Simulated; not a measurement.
# C3H3F5N2: harmonic frequencies at the relaxed geometry, by script

A script is to give harmonic frequencies at the relaxed geometry; the system is C3H3F5N2.

Computed with an electronic-structure code, driven from Python. Level of theory: PBE0/def2-SVP.

### 1 The system

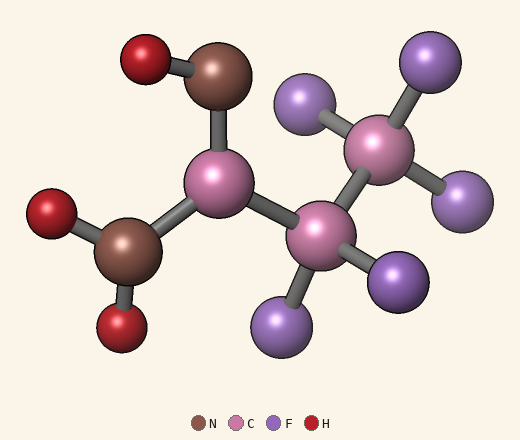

The starting structure, viewed from a chosen angle; nitrogen brown, carbon pink, fluorine purple, hydrogen red.

No structure file is read: the coordinates are typed or built in the script.

### 2 The script

The input, freq_c3h3f5n2.py:

```python
"""Vibrations and zero-point energy of C3H3F5N2."""

import itertools

import dft as az
from ase.data import atomic_numbers, covalent_radii
import numpy as np

GEOMETRY = """
N    -0.75960    1.42120   -0.66300
C    -0.77250    0.30300   -0.00910
N    -1.97030   -0.34710    0.18080
C     0.51450   -0.30270    0.59920
F     0.67780    0.11800    1.89130
F     0.35190   -1.66640    0.69350
C     1.75280    0.01030   -0.23320
F     2.84560   -0.62510    0.27570
F     2.06800    1.32550   -0.27310
F     1.62970   -0.42310   -1.51440
H    -1.71260    1.67870   -0.93520
H    -2.71320   -0.17040   -0.48470
H    -1.91230   -1.32190    0.47210
"""


def main() -> None:
    molecule = az.Crystal.molecule()
    for line in GEOMETRY.strip().splitlines():
        symbol, *xyz = line.split()
        molecule = molecule.atom(symbol, [float(v) for v in xyz])

    setup = (
        molecule.calculation()
        .basis(gaussian="def2-SVP")
        .functional("PBE0")
        .scf(lower_state_search="standard")
    )
    symbols = [site.symbol for site in molecule.cartesian_sites]
    start = np.array([site.position_ang for site in molecule.cartesian_sites], dtype=float)
    data = setup.relax(force_tolerance=0.003, max_steps=100).run().report
    end = np.array(data["positions_ang"])

    # pairs closer than 1.2 times the sum of covalent radii, before or after
    radius = [covalent_radii[atomic_numbers[s]] for s in symbols]
    span = lambda where, i, j: np.linalg.norm(where[i] - where[j])
    bonded = [(i, j) for i, j in itertools.combinations(range(len(symbols)), 2) if min(span(start, i, j), span(end, i, j)) < 1.2 * (radius[i] + radius[j])]
    print("pair        before    after (A)")
    for i, j in bonded:
        print(f"{symbols[i]}{i}-{symbols[j]}{j}".ljust(10), f"{span(start, i, j):8.4f} {span(end, i, j):8.4f}")

    # frequencies need a stationary point, so they are taken at the relaxed geometry
    minimum = az.Crystal.molecule()
    for symbol, place in zip(symbols, end):
        minimum = minimum.atom(symbol, place.tolist())
    vibrating = (
        minimum.calculation()
        .basis(gaussian="def2-SVP")
        .functional("PBE0")
        .scf(lower_state_search="standard")
        .phonons(temperatures=(298.15, 498.15, 100))
    )
    vib = vibrating.run().report["vibrations"]
    sums = vib["harmonic_sums"]
    modes = [m["omega_inv_cm"] for m in sums["modes_at_gamma"] if m["rigid_motion"] == "no"]
    for number, w in enumerate(modes, start=1):
        print(f"mode {number:2d} {w:9.1f} 1/cm {w / 8065.544 * 1000:8.2f} meV")
    print("imaginary modes:", sum(w < 0 for w in modes), " zero-point energy:", round(sums["zero_point_energy_ev"], 4), "eV")
    print("T (K)   F_vib (eV)   S_vib (meV/K)   C_vib (meV/K)")
    for row in zip(sums["temperatures_k"], sums["vibrational_free_energy_ev"], vib["entropy_ev_per_k"], vib["heat_capacity_ev_per_k"]):
        print(f"{row[0]:6.1f} {row[1]:11.4f} {1000 * row[2]:13.4f} {1000 * row[3]:15.4f}")


if __name__ == "__main__":
    main()
```

### 3 The calls as engine input

The engine receives this input (first run):

```yaml
crystal:
  periodic: [false, false, false]
  atoms:
    - { symbol: "N", position_ang: [-0.7596, 1.4212, -0.663] }
    - { symbol: C, position_ang: [-0.7725, 0.303, -0.0091] }
    - { symbol: "N", position_ang: [-1.9703, -0.3471, 0.1808] }
    - { symbol: C, position_ang: [0.5145, -0.3027, 0.5992] }
    - { symbol: F, position_ang: [0.6778, 0.118, 1.8913] }
    - { symbol: F, position_ang: [0.3519, -1.6664, 0.6935] }
    - { symbol: C, position_ang: [1.7528, 0.0103, -0.2332] }
    - { symbol: F, position_ang: [2.8456, -0.6251, 0.2757] }
    - { symbol: F, position_ang: [2.068, 1.3255, -0.2731] }
    - { symbol: F, position_ang: [1.6297, -0.4231, -1.5144] }
    - { symbol: H, position_ang: [-1.7126, 1.6787, -0.9352] }
    - { symbol: H, position_ang: [-2.7132, -0.1704, -0.4847] }
    - { symbol: H, position_ang: [-1.9123, -1.3219, 0.4721] }
basis:
  gaussian:
    orbitals: def2-SVP
hamiltonian:
  xc: pbe0
scf:
  lower_state_search: standard
relax:
  f_tol: 0.003
  max_steps: 100
```

### 4 Running it

Run with:

```sh
python freq_c3h3f5n2.py
```

What it wrote:

```text
pair        before    after (A)
N0-C1        1.2954   1.2705
N0-H10       1.0240   1.0225
C1-N2        1.3760   1.3595
C1-C3        1.5470   1.5294
N2-H11       1.0129   1.0101
N2-H12       1.0190   1.0101
C3-F4        1.3686   1.3416
C3-F5        1.3766   1.3562
C3-C6        1.5245   1.5450
C6-F7        1.3627   1.3313
C6-F8        1.3530   1.3167
C6-F9        1.3581   1.3291
mode  1      16.5 1/cm     2.05 meV
mode  2      69.4 1/cm     8.61 meV
mode  3     166.2 1/cm    20.60 meV
mode  4     218.5 1/cm    27.09 meV
mode  5     265.7 1/cm    32.94 meV
mode  6     277.1 1/cm    34.36 meV
mode  7     306.3 1/cm    37.98 meV
mode  8     351.7 1/cm    43.61 meV
mode  9     377.9 1/cm    46.85 meV
mode 10     406.1 1/cm    50.34 meV
mode 11     462.2 1/cm    57.30 meV
mode 12     489.4 1/cm    60.68 meV
mode 13     541.9 1/cm    67.19 meV
mode 14     596.2 1/cm    73.92 meV
mode 15     629.3 1/cm    78.03 meV
mode 16     655.5 1/cm    81.28 meV
mode 17     748.4 1/cm    92.79 meV
mode 18     788.8 1/cm    97.79 meV
mode 19     871.7 1/cm   108.08 meV
mode 20    1062.0 1/cm   131.67 meV
mode 21    1082.8 1/cm   134.25 meV
mode 22    1142.5 1/cm   141.66 meV
mode 23    1205.5 1/cm   149.46 meV
mode 24    1236.4 1/cm   153.30 meV
mode 25    1275.0 1/cm   158.07 meV
mode 26    1310.9 1/cm   162.53 meV
mode 27    1407.7 1/cm   174.53 meV
mode 28    1467.2 1/cm   181.91 meV
mode 29    1605.4 1/cm   199.04 meV
mode 30    1810.9 1/cm   224.52 meV
mode 31    3534.6 1/cm   438.23 meV
mode 32    3634.9 1/cm   450.67 meV
mode 33    3765.4 1/cm   466.85 meV
imaginary modes: 0  zero-point energy: 2.0941 eV
T (K)   F_vib (eV)   S_vib (meV/K)   C_vib (meV/K)
 298.1      1.9194        1.1950          1.2036
 398.1      1.7802        1.5853          1.4986
 498.1      1.6033        1.9472          1.7297
```

Run time: 19 min. Hardware: 1 thread of Arm Neoverse V1, shared host; peak memory 0.56 GiB.

### 5 Inputs of later runs

The engine's inputs for the other runs:

Run 2, against run 1:

```diff
@@ -4,13 +4,13 @@
-    - { symbol: "N", position_ang: [-0.7596, 1.4212, -0.663] }
-    - { symbol: C, position_ang: [-0.7725, 0.303, -0.0091] }
-    - { symbol: "N", position_ang: [-1.9703, -0.3471, 0.1808] }
-    - { symbol: C, position_ang: [0.5145, -0.3027, 0.5992] }
-    - { symbol: F, position_ang: [0.6778, 0.118, 1.8913] }
-    - { symbol: F, position_ang: [0.3519, -1.6664, 0.6935] }
-    - { symbol: C, position_ang: [1.7528, 0.0103, -0.2332] }
-    - { symbol: F, position_ang: [2.8456, -0.6251, 0.2757] }
-    - { symbol: F, position_ang: [2.068, 1.3255, -0.2731] }
-    - { symbol: F, position_ang: [1.6297, -0.4231, -1.5144] }
-    - { symbol: H, position_ang: [-1.7126, 1.6787, -0.9352] }
-    - { symbol: H, position_ang: [-2.7132, -0.1704, -0.4847] }
-    - { symbol: H, position_ang: [-1.9123, -1.3219, 0.4721] }
+    - { symbol: "N", position_ang: [-0.729490774748987, 1.4828006663582134, -0.5663189687901059] }
+    - { symbol: C, position_ang: [-0.8138258639693903, 0.32282176578935035, -0.054820118629871774] }
+    - { symbol: "N", position_ang: [-1.8916705929083355, -0.4930808969923752, 0.08951158936629683] }
+    - { symbol: C, position_ang: [0.4596498471913151, -0.23725949532594748, 0.5804784409726482] }
+    - { symbol: F, position_ang: [0.6438391658075339, 0.3036862929483343, 1.7942659770555434] }
+    - { symbol: F, position_ang: [0.3420898297538814, -1.578282505411012, 0.7450410800729755] }
+    - { symbol: C, position_ang: [1.7458549331949929, -0.011024034942299865, -0.2450413853766875] }
+    - { symbol: F, position_ang: [2.729794665049061, -0.7280837752135534, 0.2936189603433995] }
+    - { symbol: F, position_ang: [2.111833588476639, 1.2537186142599794, -0.25313154447677866] }
+    - { symbol: F, position_ang: [1.5610261919361583, -0.4307743498480137, -1.4924928958548702] }
+    - { symbol: H, position_ang: [-1.6272809155538173, 1.8083632156788072, -0.9315467899556253] }
+    - { symbol: H, position_ang: [-2.7699004999926036, -0.24170484882842427, -0.34154257652035086] }
+    - { symbol: H, position_ang: [-1.7621195742364473, -1.451180648473059, 0.381878231793427] }
@@ -24,3 +24,5 @@
-relax:
-  f_tol: 0.003
-  max_steps: 100
+phonons:
+  temperatures:
+    t_min: 298.15
+    t_max: 498.15
+    t_step: 100.0
```

### 6 Run by run

One row for each of the 2 runs:

```
run  kind of run  energy from run 1 (eV)  SCF cycles in all  CPU time (s)
  1   relaxation                  0.0000                149           290
  2      phonons                  0.0000                487           820
```

### 7 The relaxation of run 1, step by step

Relaxation path:

| step | E - E(step 1) (eV) | largest force component (eV/Å) |
| --- | --- | --- |
| 1 | 0.0000 | 2.7814 |
| 2 | -0.3513 | 0.8601 |
| 3 | -0.4106 | 0.2423 |
| 4 | -0.4182 | 0.2317 |
| 5 | -0.4214 | 0.1889 |
| 6 | -0.4239 | 0.0807 |
| 7 | -0.4249 | 0.0749 |
| 8 | -0.4254 | 0.0202 |
| 9 | -0.4255 | 0.0124 |
| 10 | -0.4255 | 0.0135 |
| 11 | -0.4255 | 0.0070 |
| 12 | -0.4256 | 0.0120 |
| 13 | -0.4256 | 0.0249 |
| 14 | -0.4256 | 0.0161 |
| 15 | -0.4257 | 0.0055 |
| 16 | -0.4257 | 0.0020 |
| 17 | -0.4257 | 0.0025 |
| 18 | -0.4257 | 0.0014 |

Step 1 is the start.

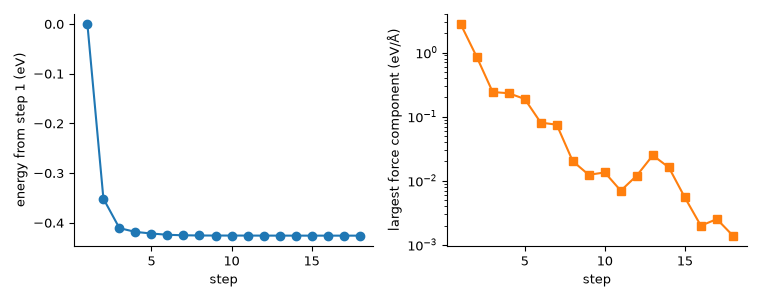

Energy and largest force along the relaxation.

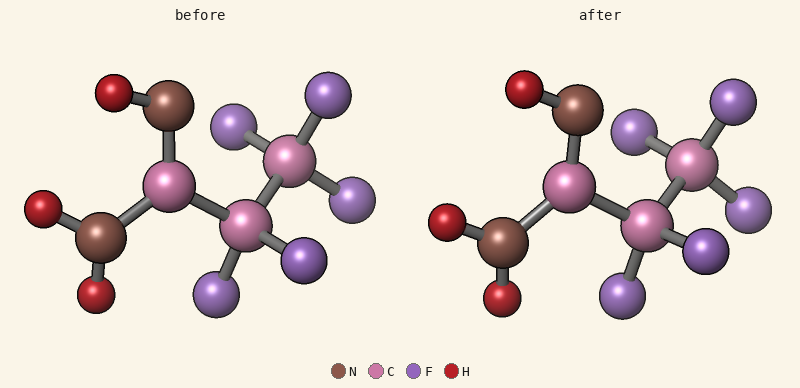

The structure before (left) and after (right) the relaxation, drawn at the same scale.

Before: Bond lengths: N1–C2 1.295 Å, C2–N3 1.376 Å, C2–C4 1.547 Å, C4–F5 1.369 Å, C4–F6 1.377 Å, C4–C7 1.525 Å, C7–F8 1.363 Å, C7–F9 1.353 Å, C7–F10 1.358 Å, N1–H11 1.024 Å, N3–H12 1.013 Å, N3–H13 1.019 Å. Angles (14 of 19 angles, heavy atoms first): N1–C2–N3 119.1°, N1–C2–C4 121.9°, N3–C2–C4 119.0°, C2–C4–F5 110.5°, C2–C4–F6 108.5°, C2–C4–C7 112.4°, F5–C4–F6 104.7°, F5–C4–C7 110.8°, F6–C4–C7 109.7°, C4–C7–F8 110.6°, C4–C7–F9 113.9°, C4–C7–F10 112.1°, F8–C7–F9 106.1°, F8–C7–F10 106.0°.

After: Bond lengths: N1–C2 1.271 Å, C2–N3 1.360 Å, C2–C4 1.529 Å, C4–F5 1.342 Å, C4–F6 1.356 Å, C4–C7 1.545 Å, C7–F8 1.331 Å, C7–F9 1.317 Å, C7–F10 1.329 Å, N1–H11 1.022 Å, N3–H12 1.010 Å, N3–H13 1.010 Å. Angles (14 of 19 angles, heavy atoms first): N1–C2–N3 130.0°, N1–C2–C4 116.5°, N3–C2–C4 113.3°, C2–C4–F5 110.0°, C2–C4–F6 109.9°, C2–C4–C7 114.7°, F5–C4–F6 107.5°, F5–C4–C7 108.1°, F6–C4–C7 106.4°, C4–C7–F8 108.7°, C4–C7–F9 112.0°, C4–C7–F10 109.8°, F8–C7–F9 108.3°, F8–C7–F10 108.2°.

### 8 Vibrations

Frequencies (cm⁻¹; negative: imaginary): 17, 69, 166, 218, 266, 277, 306, 352, 378, 406, 462, 489, 542, 596, 629, 656, 748, 789, 872, 1062, 1083, 1143, 1206, 1236, 1275, 1311, 1408, 1467, 1605, 1811, 3535, 3635, 3765.

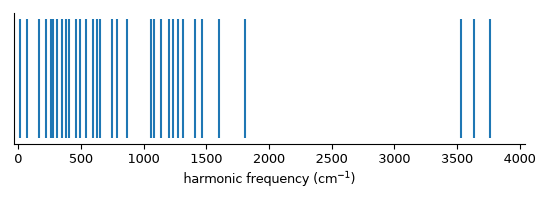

The harmonic frequencies as lines of equal height (no intensities).

### 9 Summary of results

```
                             quantity        value
                        runs compared            2
     moves of the relaxation of run 1           17
               energy gained in run 1     0.426 eV
last largest force component of run 1  0.0014 eV/Å
                    highest frequency    3765 cm⁻¹
                      imaginary modes            0
                    zero-point energy     2.094 eV
```

Run 1: After 17 moves the largest shift is 0.218 Å, of atom 13 (H). All frequencies are real, so the geometry is a minimum. The values are harmonic; measured fundamentals also hold anharmonic shifts, mostly downward for stretches. What to keep in mind:
- The frequencies are harmonic and unscaled, in a modest basis.
- The result belongs to the one conformer reached from this start, and soft torsions count as harmonic oscillators.
